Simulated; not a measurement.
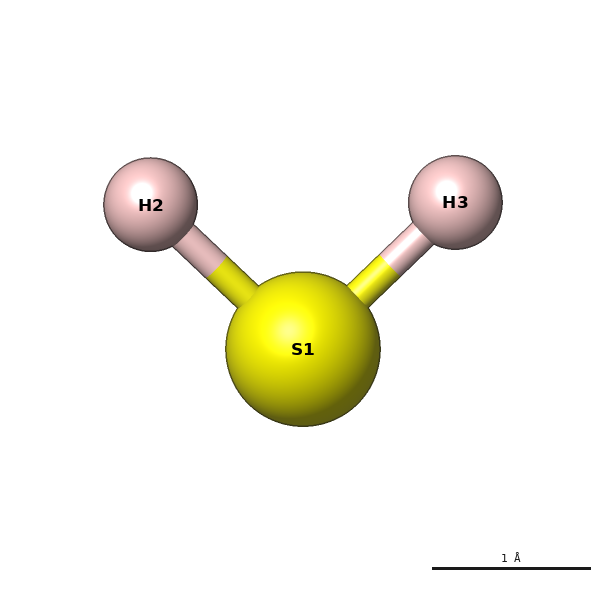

The computed structure is the end point of a PBE0-D4/def2-TZVP optimisation.

Describe the coordination of atom 1.

S1 has 2 neighbours (H2 at 1.34, H3 at 1.34 Å); the arrangement is bent.

The PBE0-D4/def2-TZVP relaxation behind this (3 atoms in its input) took 0.5 s on 4 threads of Arm Neoverse V2. The host was shared with other jobs. The program was a development build.
